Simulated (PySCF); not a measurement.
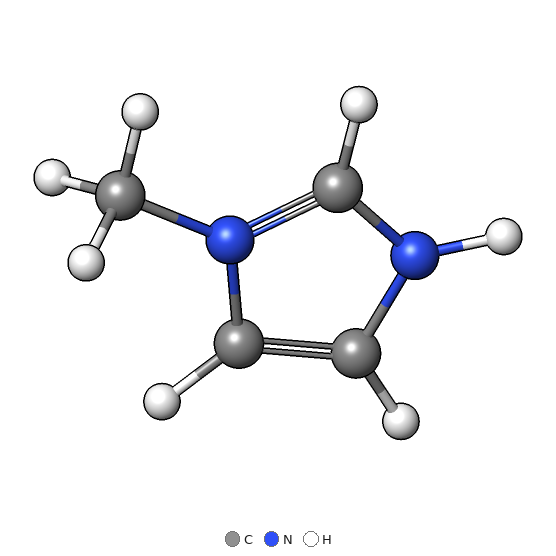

Simulated data, not a measurement (program: PySCF).

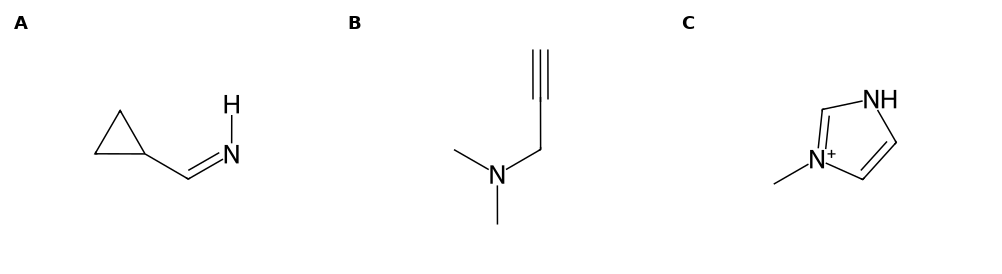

### The first picture shows one of the molecules drawn in the second. Which?

C, `C[n+]1cc[nH]c1`.

Cost: 3 timed runs behind this (inputs of 12 to 15 atoms) took 23 to 57 s of wall time each, on one thread (processor not recorded).
